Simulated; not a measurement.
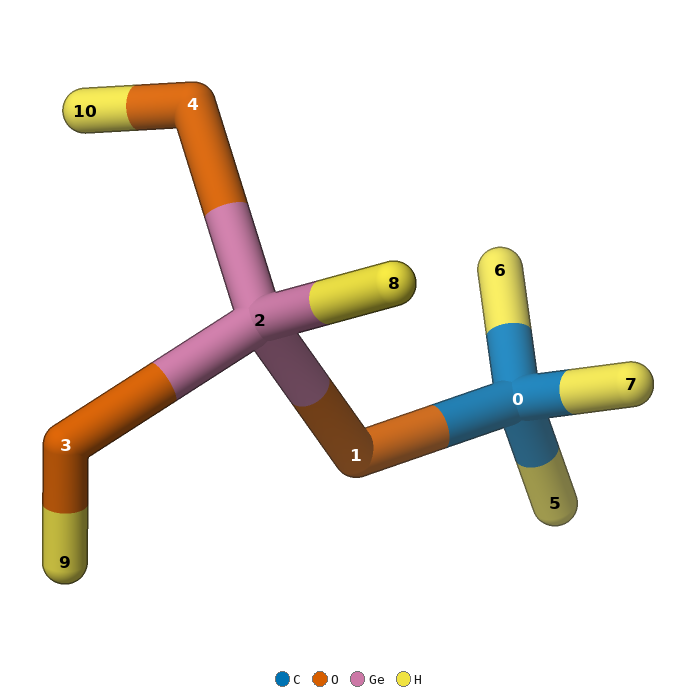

The structure as it stands in the input. Atoms are numbered from 0, in the order of the input.

The calculation was set up as follows.

```yaml
crystal:
  periodic: [false, false, false]
  atoms:
    - {symbol: C, position_ang: [-0.876496, 1.179828, 0.987364]}
    - {symbol: O, position_ang: [-0.278151, 0.817237, -0.237924]}
    - {symbol: Ge, position_ang: [0.804607, -0.579215, -0.316766]}
    - {symbol: O, position_ang: [1.275490, -0.611012, -2.013306]}
    - {symbol: O, position_ang: [-0.032558, -2.078222, 0.081810]}
    - {symbol: H, position_ang: [-1.473410, 2.078096, 0.816941]}
    - {symbol: H, position_ang: [-1.536366, 0.392102, 1.367598]}
    - {symbol: H, position_ang: [-0.129841, 1.408878, 1.758245]}
    - {symbol: H, position_ang: [1.971937, -0.475701, 0.665360]}
    - {symbol: H, position_ang: [0.961150, 0.176020, -2.467098]}
    - {symbol: H, position_ang: [-0.621062, -2.364910, -0.621624]}
basis:
  gaussian: {orbitals: def2-SVP}
hamiltonian: {xc: {name: r2SCAN}}
md: {timestep: 0.5 fs, n_steps: 20, ensemble: nvt_langevin, temperature: 700, initial_velocities: maxwell_boltzmann, friction: 0.01, seed: 946}
```

It was started with:

```sh
dft run in.yaml --threads 4 --pin off --events-out ev --progress --plain --max-ram 10444MiB
```

What the program printed (its end):

```
mean field -63778.81242153 eV, -2343.8281256596 hartree, gradient 1.4e-5 eV, S^2 0.000000; 1 other end points of the search recorded, 0 dependent functions left out
the calculation of the forces begins
reference -63778.81243201 eV, -2343.8281260445 hartree; 34, 34 occupied and 84, 84 virtual orbitals, 1286 factors
md step    20: t =    10.00 fs  T =   614.5 K  F+E_penalty+E_count = -63778.81242153 eV  E_kin = 0.873682 eV  (29 SCF iters)
Total energy: -63778.81243201 eV, -2343.8281260445 hartree
Atom 0 at    -0.863177     1.070730     1.040450 Å, force    -0.991470     0.969031    -0.428484 eV/Å
Atom 1 at    -0.393888     0.792721    -0.276502 Å, force     0.553776     0.061446     0.556008 eV/Å
Atom 2 at     0.803382    -0.552495    -0.315516 Å, force    -1.399831     0.390960    -1.282246 eV/Å
Atom 3 at     1.238074    -0.651822    -2.008923 Å, force     0.177003    -0.375628    -0.381439 eV/Å
Atom 4 at     0.041206    -2.074155     0.108360 Å, force    -0.812588    -1.358841    -1.233656 eV/Å
Atom 5 at    -1.651275     1.903877     1.028737 Å, force     1.129236    -0.685982    -0.205315 eV/Å
Atom 6 at    -1.412966     0.199211     1.374932 Å, force    -0.251167    -0.586026     0.701507 eV/Å
Atom 7 at    -0.069254     1.337641     1.779356 Å, force    -0.170518    -0.054217    -0.309021 eV/Å
Atom 8 at     1.951125    -0.296467     0.550819 Å, force     0.949058     0.166298     1.019410 eV/Å
Atom 9 at     1.242381     0.178577    -2.495911 Å, force    -0.090040     0.173888     0.063478 eV/Å
Atom 10 at    -0.374594    -2.586093    -0.662783 Å, force     0.906540     1.299071     1.499758 eV/Å
Dipole moment:     0.015129     0.150502     0.039304 e Å
```

The run converged.

Timing: the calculation behind this (11 atoms in its input) took 57 s of wall time on 4 threads of Arm Neoverse V1. The host was shared, and the program was a development build.
